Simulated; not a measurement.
# S on Au(111): the work function

The potential energy of an electron, averaged over planes parallel to the surface, for a clean slab of Au(111) and one with S on its upper face (PBE). Zero is each slab's Fermi level.

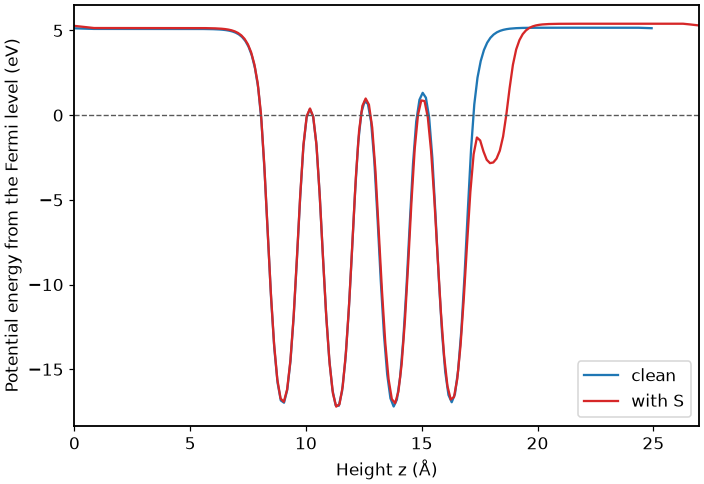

There is one S atom to 14.4 Å² of surface. S raises the work function of the covered face from 5.16 to 5.40 eV; the bare lower face of the same slab stays at 5.14 eV. A rise means that the layer carries a dipole with its negative end outwards, of 0.02 e Å for each adsorbate. The slopes at the cell's edges are the counter-step of the dipole correction.

Unless a measurement is named, the values are calculated.

Measured cost of the runs behind these results (PBE, cutoff 420 eV), all on 4 threads of Arm Neoverse V1, shared host:

| run | formula | atoms | k-mesh | wall time |
| --- | --- | --- | --- | --- |
| relaxation of atoms | Au | 4 | 12×12×1 | 15 s |
| relaxation of atoms and DOS | Au8S | 18 | 6×6×1 | 7.2 min |
